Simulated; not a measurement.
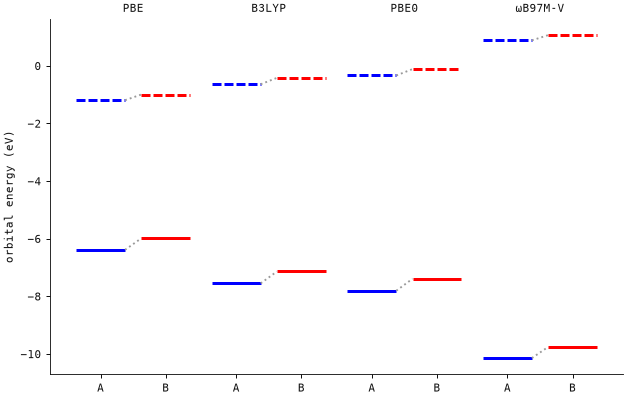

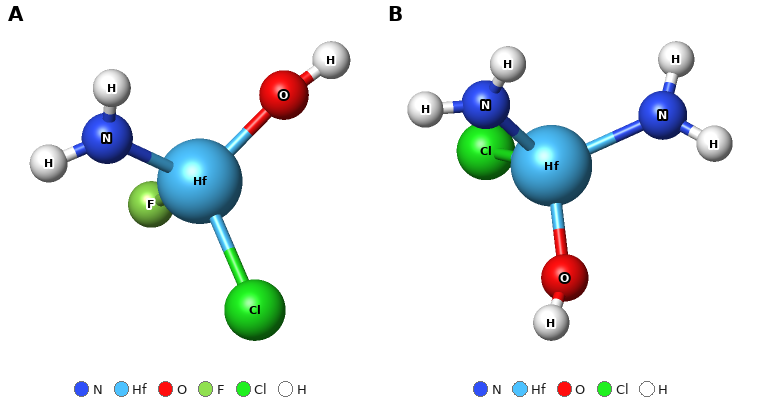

One change: A, HfNH₃OClF (SMILES [NH2][Hf@]([OH])([F])[Cl]), becomes B, HfN₂H₅OCl (SMILES [NH2][Hf]([NH2])([OH])[Cl]). F on Hf is replaced by NH₂. HOMO (solid) and LUMO (dashed) computed in def2-TZVPP at PBE0-D4/def2-TZVP geometries, both minima by their frequencies, gas phase. Empty levels above zero depend strongly on the basis.

> What does the change do to HOMO and LUMO?

PBE: the HOMO rises by 0.40 eV, the LUMO rises by 0.20 eV, and the separation goes from 5.19 to 4.99 eV. B3LYP: the HOMO rises by 0.41 eV, the LUMO rises by 0.22 eV, and the separation goes from 6.91 to 6.72 eV. PBE0: the HOMO rises by 0.42 eV, the LUMO rises by 0.22 eV, and the separation goes from 7.47 to 7.28 eV. ωB97M-V: the HOMO rises by 0.39 eV, the LUMO rises by 0.18 eV, and the separation goes from 11.03 to 10.82 eV.

> Do the functionals agree on the effect?

They agree on the direction for both levels; the HOMO shift lies between 0.39 and 0.42 eV and the LUMO shift between 0.18 and 0.22 eV, while the separations themselves differ by up to 5.8 eV between functionals.

Caveats: core potentials past krypton; spin-orbit coupling is left out, and with Hf it can shift these values.
